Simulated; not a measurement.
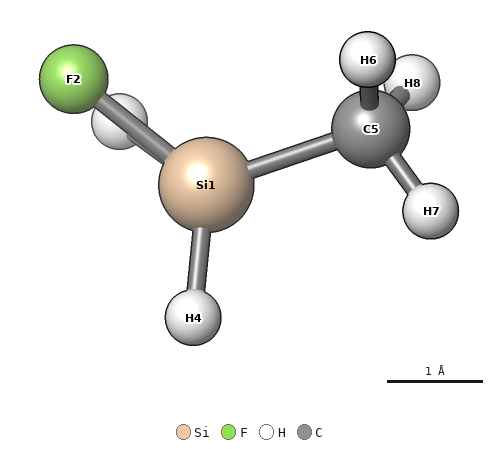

*The structure as given in the input (ball-and-stick view, seen at a tilt; atoms are numbered from 1 in the order of the input).*

Bond lengths as drawn: C–H 1.11 Å, C–Si 1.87 Å, F–Si 1.79 Å and H–Si 1.46 to 1.66 Å.

Geometry relaxation, with input and output: CH₅FSi

CH₅FSi, computed with RKS PBE0-D4/6-31G*.

The input holds or restrains some coordinates. It belongs to a series of runs on one base structure; here: pulled along the bonds that form and break, towards end A. Figures and captions count atoms from 1; the log counts them from 0 in places.

**Input**
```yaml
crystal:
  periodic: [false, false, false]
  atoms:
    - { symbol: Si, position_ang: [0.0, 0.0, 0.0] }
    - { symbol: F, position_ang: [0.9996, 0.0, 1.4848] }
    - { symbol: H, position_ang: [1.6189, 0.0, 0.3673] }
    - { symbol: H, position_ang: [-0.6877, 1.1914, -0.4862] }
    - { symbol: C, position_ang: [-0.8808, -1.5259, -0.6227] }
    - { symbol: H, position_ang: [-1.3804, -2.0377, 0.2261] }
    - { symbol: H, position_ang: [-1.6409, -1.2332, -1.3768] }
    - { symbol: H, position_ang: [-0.1449, -2.2146, -1.0879] }
basis:
  gaussian: { orbitals: "6-31G*" }
hamiltonian:
  xc: pbe0
  dispersion: d4
relax:
  f_tol: 0.15
  max_steps: 25
  restrain:
    - { distance: [1, 2], at: 2.12, k: 30.0 }
    - { distance: [0, 1], at: 1.59, k: 30.0 }
    - { distance: [0, 2], at: 1.46, k: 30.0 }
```

Run as:
```bash
dft run input.yaml --threads 1 --pin off --max-ram 2048MiB --backend cpu --events-out ev --progress --plain --runs-dir out
```

**Output**
```
The last accepted step is kept in [file] (removed where the run ends without a failure and the disk answers)
Engine: dft, aarch64-unknown-linux-gnu
Functional definition: PBE0
  parameter a = 0.25
  parameter kappa = 0.804
  parameter beta = 0.06672455060314922
  exchange = (1 - a)*pbe_x(kappa = kappa, mu = beta*pi^2/3) + a*exact_x
  correlation = pbe_c(beta = beta)
645 factors; integrals over basis functions are off by at most 6.6e-4 eV
mean field evaluation 1: about -11698.4949 eV, gradient 4.4e1 eV
mean field evaluation 2: about -11695.3804 eV, gradient 6.0e1 eV
mean field evaluation 4: about -11702.4318 eV, gradient 2.3e0 eV
mean field evaluation 8: about -11702.4520 eV, gradient 5.8e-2 eV
mean field evaluation 16: about -11702.4520 eV, gradient 6.6e-5 eV
mean field -11702.45199114 eV, -430.0571784676 hartree, gradient 6.6e-5 eV, S^2 0.000000; 0 other end points of the search recorded, 0 dependent functions left out
the calculation of the forces begins
reference -11702.45201390 eV, -430.0571793038 hartree; 17, 17 occupied and 42, 42 virtual orbitals, 645 factors
relax step   1: F+E_penalty+E_count = -11702.54180762 eV  Δ(F+E_penalty+E_count) = +0.000e0 eV  max|allowed force component| = 4.302e0 eV/Å  E_restraint = 11.84361942 eV  max|allowed force component, restraints' pulls added| = 2.754e1 eV/Å  Δτ_max = 0.0000 Å  (25 SCF iters, accepted)
  distance F 1 - H 2 = 1.2776 Å
  distance Si 0 - F 1 = 1.7899 Å
  distance Si 0 - H 2 = 1.6600 Å
these checks for a lower state are left out or cut short: starts, cluster_reference, orbital_swaps, neighbouring_geometries, increment
645 factors; integrals over basis functions are off by at most 7.3e-4 eV
mean field -11704.40880974 eV, -430.1290902248 hartree, gradient 6.4e-5 eV, S^2 0.000000; 0 other end points of the search recorded, 0 dependent functions left out
the calculation of the forces begins
reference -11704.40883156 eV, -430.1290910266 hartree; 17, 17 occupied and 42, 42 virtual orbitals, 645 factors
relax step   2: F+E_penalty+E_count = -11704.49689592 eV  Δ(F+E_penalty+E_count) = -1.955e0 eV  max|allowed force component| = 3.367e0 eV/Å  E_restraint = 4.11691489 eV  max|allowed force component, restraints' pulls added| = 1.633e1 eV/Å  Δτ_max = 0.1948 Å  (29 SCF iters, accepted)
  distance F 1 - H 2 = 1.6370 Å
  distance Si 0 - F 1 = 1.7700 Å
  distance Si 0 - H 2 = 1.5538 Å
these checks for a lower state are left out or cut short: starts, cluster_reference, orbital_swaps, neighbouring_geometries, increment
645 factors; integrals over basis functions are off by at most 7.2e-4 eV
mean field -11705.63284342 eV, -430.1740726327 hartree, gradient 6.0e-5 eV, S^2 0.000000; 0 other end points of the search recorded, 0 dependent functions left out
the calculation of the forces begins
reference -11705.63286501 eV, -430.1740734263 hartree; 17, 17 occupied and 42, 42 virtual orbitals, 645 factors
relax step   3: F+E_penalty+E_count = -11705.72157551 eV  Δ(F+E_penalty+E_count) = -1.225e0 eV  max|allowed force component| = 2.438e0 eV/Å  E_restraint = 0.58270084 eV  max|allowed force component, restraints' pulls added| = 5.828e0 eV/Å  Δτ_max = 0.1949 Å  (29 SCF iters, accepted)
  distance F 1 - H 2 = 1.9709 Å
  distance Si 0 - F 1 = 1.7055 Å
  distance Si 0 - H 2 = 1.5174 Å
these checks for a lower state are left out or cut short: starts, cluster_reference, orbital_swaps, neighbouring_geometries, increment
645 factors; integrals over basis functions are off by at most 6.5e-4 eV
mean field evaluation 32: about -11706.4187 eV, gradient 5.9e-4 eV
mean field -11706.41868191 eV, -430.2029516646 hartree, gradient 7.7e-6 eV, S^2 0.000000; 0 other end points of the search recorded, 0 dependent functions left out
the calculation of the forces begins
reference -11706.41870357 eV, -430.2029524607 hartree; 17, 17 occupied and 42, 42 virtual orbitals, 645 factors
relax step   4: F+E_penalty+E_count = -11706.50817473 eV  Δ(F+E_penalty+E_count) = -7.866e-1 eV  max|allowed force component| = 1.327e0 eV/Å  E_restraint = 0.03764667 eV  max|allowed force component, restraints' pulls added| = 1.276e0 eV/Å  Δτ_max = 0.1948 Å  (28 SCF iters, accepted)
  distance F 1 - H 2 = 2.1554 Å
  distance Si 0 - F 1 = 1.6196 Å
  distance Si 0 - H 2 = 1.4794 Å
these checks for a lower state are left out or cut short: starts, cluster_reference, orbital_swaps, neighbouring_geometries, increment
645 factors; integrals over basis functions are off by at most 5.8e-4 eV
mean field -11706.49150569 eV, -430.2056278890 hartree, gradient 1.9e-5 eV, S^2 0.000000; 0 other end points of the search recorded, 0 dependent functions left out
the calculation of the forces begins
reference -11706.49152737 eV, -430.2056286858 hartree; 17, 17 occupied and 42, 42 virtual orbitals, 645 factors
relax step   5: F+E_penalty+E_count = -11706.58142543 eV  Δ(F+E_penalty+E_count) = -7.325e-2 eV  max|allowed force component| = 1.433e0 eV/Å  E_restraint = 0.03928338 eV  max|allowed force component, restraints' pulls added| = 8.819e-1 eV/Å  Δτ_max = 0.2000 Å  (25 SCF iters, accepted)
  distance F 1 - H 2 = 2.1710 Å
  distance Si 0 - F 1 = 1.5941 Å
  distance Si 0 - H 2 = 1.4578 Å
these checks for a lower state are left out or cut short: starts, cluster_reference, orbital_swaps, neighbouring_geometries, increment
645 factors; integrals over basis functions are off by at most 5.4e-4 eV
mean field -11706.55422976 eV, -430.2079329564 hartree, gradient 7.7e-6 eV, S^2 0.000000; 0 other end points of the search recorded, 0 dependent functions left out
the calculation of the forces begins
reference -11706.55425108 eV, -430.2079337396 hartree; 17, 17 occupied and 42, 42 virtual orbitals, 645 factors
relax step   6: F+E_penalty+E_count = -11706.64450891 eV  Δ(F+E_penalty+E_count) = -6.308e-2 eV  max|allowed force component| = 1.614e0 eV/Å  E_restraint = 0.04809081 eV  max|allowed force component, restraints' pulls added| = 2.820e-1 eV/Å  Δτ_max = 0.1999 Å  (26 SCF iters, accepted)
  distance F 1 - H 2 = 2.1762 Å
  distance Si 0 - F 1 = 1.5888 Å
  distance Si 0 - H 2 = 1.4532 Å
these checks for a lower state are left out or cut short: starts, cluster_reference, orbital_swaps, neighbouring_geometries, increment
645 factors; integrals over basis functions are off by at most 5.3e-4 eV
mean field -11706.56403192 eV, -430.2082931791 hartree, gradient 8.3e-5 eV, S^2 0.000000; 0 other end points of the search recorded, 0 dependent functions left out
the calculation of the forces begins
reference -11706.56405324 eV, -430.2082939626 hartree; 17, 17 occupied and 42, 42 virtual orbitals, 645 factors
relax step   7: F+E_penalty+E_count = -11706.65425539 eV  Δ(F+E_penalty+E_count) = -9.746e-3 eV  max|allowed force component| = 1.505e0 eV/Å  E_restraint = 0.04392377 eV  max|allowed force component, restraints' pulls added| = 1.466e-1 eV/Å  Δτ_max = 0.1251 Å  (22 SCF iters, accepted)
  distance F 1 - H 2 = 2.1736 Å
  distance Si 0 - F 1 = 1.5923 Å
  distance Si 0 - H 2 = 1.4530 Å
645 factors; integrals over basis functions are off by at most 5.3e-4 eV
mean field evaluation 64: about -11706.5640 eV, gradient 1.6e-2 eV
```

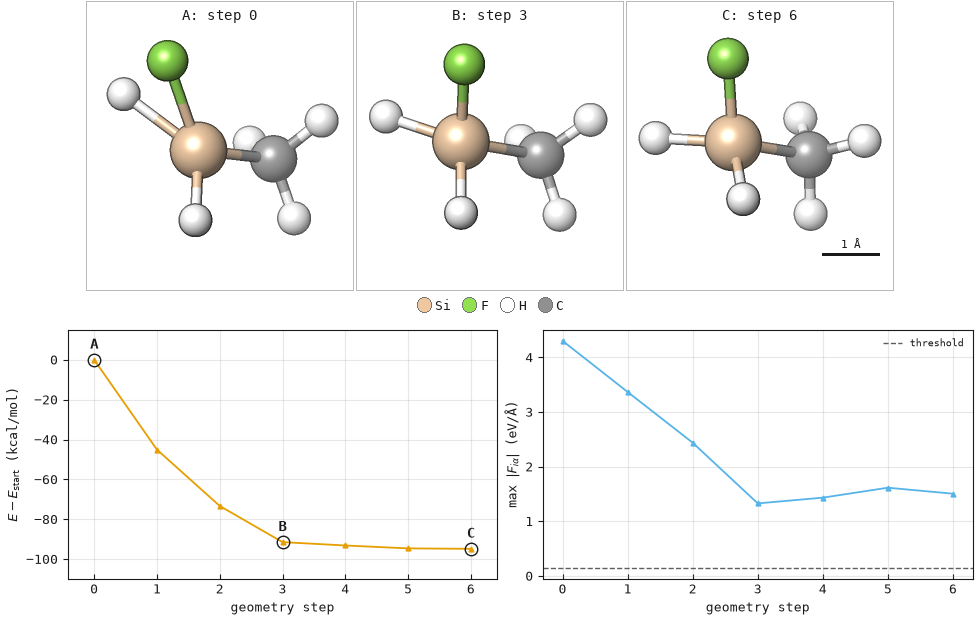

*Frames of the restrained relaxation (ball-and-stick view, seen at a tilt) above the curves, on which the letters mark them (the first geometry is step 0 here and step 1 in the log).*

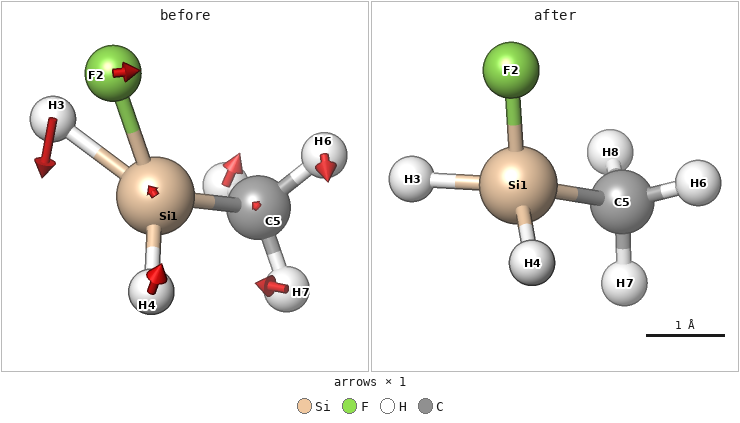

*Before (left) and after (right) the restrained relaxation, at one scale (ball-and-stick view, seen at a tilt). The red arrows give the displacements, at true length.*

The atom that moves furthest after the best rigid fit is H3 (0.84 Å). By element the largest moves are H 0.84 Å, F 0.37 Å, Si 0.17 Å, C 0.11 Å. Among the contacts that change: Si1–H3 1.660 → 1.453 Å, Si1–F2 1.790 → 1.592 Å, Si1–H4 1.459 → 1.492 Å, C5–H8 1.110 → 1.094 Å. Among the angles that change: F2–Si1–H3 43.3° → 91.0°, F2–Si1–H4 122.7° → 111.1°, H3–Si1–H4 122.2° → 113.0°. Over 6 geometry steps the energy falls by 94.8 kcal/mol. Largest force component: 4.3 eV/Å at the start, 1.5 eV/Å at the end. (Atoms are counted from 1 in the order of the input.)

```
mean field -11706.56403192 eV, -430.2082931791 hartree, gradient 8.3e-5 eV, S^2 0.000000; 1 other end points of the search recorded, 0 dependent functions left out
the calculation of the forces begins
reference -11706.56405324 eV, -430.2082939626 hartree; 17, 17 occupied and 42, 42 virtual orbitals, 645 factors
Total energy: -11706.65427671 eV, -430.2116096138 hartree
Atom 0 at     0.147311    -0.029742     0.075590 Å, force     0.251782     0.185468    -0.130489 eV/Å
Atom 1 at     0.719319    -0.224594     1.548761 Å, force    -0.546729    -0.324780     1.504547 eV/Å
Atom 2 at     1.488011     0.179858    -0.443749 Å, force     0.335162     0.224245    -1.382143 eV/Å
Atom 3 at    -0.709089     1.189348    -0.010022 Å, force    -0.008418    -0.053365     0.010039 eV/Å
Atom 4 at    -0.786676    -1.505775    -0.564625 Å, force     0.006078    -0.031516    -0.020511 eV/Å
Atom 5 at    -1.636029    -1.731211     0.088986 Å, force    -0.056409     0.001686    -0.028333 eV/Å
Atom 6 at    -1.178289    -1.296613    -1.568221 Å, force    -0.009577    -0.011253     0.040777 eV/Å
Atom 7 at    -0.160758    -2.401270    -0.622120 Å, force     0.028112     0.009514     0.006113 eV/Å
Dipole moment:    -0.253230    -0.129343    -0.320047 e Å
```

**Trajectory as extended XYZ (Å, eV, eV/Å), 7 frames, from step=1 to step=7**
```
8
Properties=species:S:1:pos:R:3:forces:R:3 step=1 energy=-11702.54181
Si    0.0000    0.0000    0.0000    4.3022  -0.4487  -1.5521
F     0.9996    0.0000    1.4848   -3.0249   0.0003   3.9610
H     1.6189    0.0000    0.3673    0.0345   0.0938  -4.1122
H    -0.6877    1.1914   -0.4862   -0.7200   0.7146   0.7992
C    -0.8808   -1.5259   -0.6227   -0.4678  -0.4609   0.6953
H    -1.3804   -2.0377    0.2261   -0.0166  -0.1246  -0.5771
H    -1.6409   -1.2332   -1.3768    0.2861  -0.1353   0.4210
H    -0.1449   -2.2146   -1.0879   -0.3935   0.3608   0.3649
8
Properties=species:S:1:pos:R:3:forces:R:3 step=2 energy=-11704.49690
Si    0.1091   -0.0062    0.0051    2.8191  -0.2674   1.5557
F     0.8519   -0.0005    1.6118   -3.3011  -0.0048   0.6376
H     1.6526    0.0018    0.1840   -0.2605   0.0583  -3.3671
H    -0.6872    1.1868   -0.4611    0.2921   0.0180   0.5804
C    -0.8746   -1.5181   -0.6082    0.3014   0.0633   0.1690
H    -1.3820   -2.0409    0.2209    0.1175   0.0376  -0.2616
H    -1.6340   -1.2327   -1.3667    0.3818  -0.0050   0.4376
H    -0.1520   -2.2103   -1.0812   -0.3502   0.1000   0.2483
8
Properties=species:S:1:pos:R:3:forces:R:3 step=3 energy=-11705.72158
Si    0.1712   -0.0118    0.0811    1.1957  -0.1092   1.2175
F     0.7044   -0.0018    1.7010   -2.4379  -0.0225  -0.7293
H     1.6858    0.0027   -0.0081   -0.4630   0.0194  -2.0504
H    -0.6638    1.1773   -0.4490    0.7618  -0.3324   0.7435
C    -0.8589   -1.5084   -0.6014    0.5743   0.2223   0.3657
H    -1.3754   -2.0369    0.2161    0.1306   0.0265  -0.1625
H    -1.6227   -1.2293   -1.3568    0.4566   0.1952   0.4414
H    -0.1568   -2.2118   -1.0783   -0.2181   0.0007   0.1741
8
Properties=species:S:1:pos:R:3:forces:R:3 step=4 energy=-11706.50818
Si    0.1858   -0.0203    0.0832    0.2266  -0.2552   0.1797
F     0.5130   -0.0189    1.6695   -1.1629  -0.0421   0.5004
H     1.6440   -0.0003   -0.1653    0.0531   0.0090  -1.3274
H    -0.5772    1.2051   -0.3694    0.3347  -0.1970   0.2771
C    -0.8133   -1.5188   -0.5717    0.2870   0.4153   0.1308
H    -1.3522   -2.0433    0.2286    0.0910   0.0770  -0.0114
H    -1.5629   -1.1798   -1.3063    0.2213  -0.0235   0.1786
H    -0.1534   -2.2437   -1.0641   -0.0508   0.0166   0.0722
8
Properties=species:S:1:pos:R:3:forces:R:3 step=5 energy=-11706.58143
Si    0.1277   -0.0331    0.0892    0.9124   0.1601  -0.2570
F     0.5533   -0.0550    1.6253   -0.8206  -0.2195   1.4325
H     1.5282    0.0076   -0.3134    0.4267   0.1430  -1.2965
H    -0.5936    1.2400   -0.2058   -0.1281  -0.1563  -0.0065
C    -0.7773   -1.5225   -0.5689   -0.0484  -0.2147   0.3180
H    -1.4347   -1.9432    0.2053   -0.0990   0.0608  -0.1863
H    -1.3874   -1.1715   -1.4019   -0.2351  -0.1272  -0.1447
H    -0.1325   -2.3422   -0.9251   -0.0080   0.3538   0.1404
8
Properties=species:S:1:pos:R:3:forces:R:3 step=6 energy=-11706.64451
Si    0.1484   -0.0332    0.0685    0.3040   0.2207  -0.1086
F     0.6392   -0.1987    1.5705   -0.5490  -0.2563   1.6145
H     1.5149    0.1487   -0.3912    0.4116   0.1223  -1.3730
H    -0.6548    1.2086   -0.1028   -0.1001  -0.0252   0.0210
C    -0.7887   -1.5102   -0.5540    0.0129   0.0058  -0.2820
H    -1.5675   -1.8174    0.1484   -0.1055   0.0500   0.0330
H    -1.2683   -1.2454   -1.5072   -0.0235  -0.1057   0.0843
H    -0.1395   -2.3725   -0.7276    0.0495  -0.0117   0.0108
8
Properties=species:S:1:pos:R:3:forces:R:3 step=7 energy=-11706.65425
Si    0.1473   -0.0297    0.0756    0.2518   0.1855  -0.1305
F     0.7193   -0.2246    1.5488   -0.5467  -0.3248   1.5045
H     1.4880    0.1799   -0.4437    0.3352   0.2242  -1.3821
H    -0.7091    1.1893   -0.0100   -0.0084  -0.0534   0.0100
C    -0.7867   -1.5058   -0.5646    0.0061  -0.0315  -0.0205
H    -1.6360   -1.7312    0.0890   -0.0564   0.0017  -0.0283
H    -1.1783   -1.2966   -1.5682   -0.0096  -0.0113   0.0408
H    -0.1608   -2.4013   -0.6221    0.0281   0.0095   0.0061
```

**Results in brief**

| quantity | value |
| --- | --- |
| outcome | converged under the restraints of the input |
| total energy | −11706.6543 eV |
| mean-field energy | −11706.5641 eV |
| largest force (length of the vector) at the end, held atoms and coordinates included | 1.633 eV/Å |
| hardware | 1 thread of Arm Neoverse V1, 24 GiB of memory available, shared host |
| wall time | 20 s |
| peak memory | 0.12 GiB |
